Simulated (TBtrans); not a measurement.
# Electron transmission: tolanedithiol between two carbon chains

The transmission of tolanedithiol between two carbon chains, at zero bias (PBE in SIESTA and TBtrans, DZP basis). The scale is logarithmic. Both spins are treated alike.

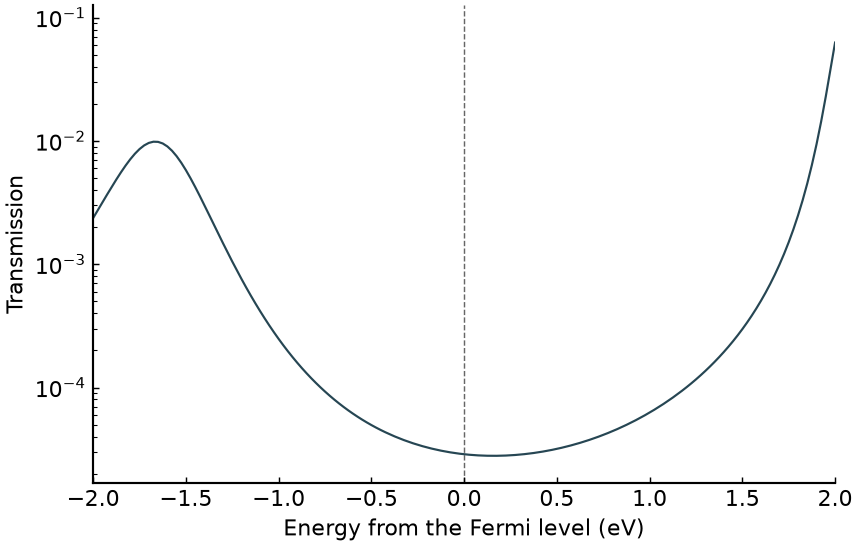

At the Fermi level the lead offers two channels for each spin, of which 2.88 × 10⁻⁵ gets through. That makes a conductance of 2.88 × 10⁻⁵ G₀ (G₀ = 2e²/h). Over the window the transmission spans 3.4 powers of ten, from 2.8 × 10⁻⁵ at 0.1 eV to 0.063 at 2.0 eV. Semilocal functionals put molecular levels too close to the Fermi level, which as a rule makes such conductances too large.

Values given without a source come from calculations.

The run (TBtrans, transmission, PBE, H4C15S, 40 atoms, k-mesh 1×1×2, basis DZP, transverse mesh 1×1) took 11 s on 2 MPI ranks of Intel Xeon Platinum 8259CL at 2.50GHz (Skylake/Cascade Lake), shared host. The earlier runs whose files it reads are not counted.
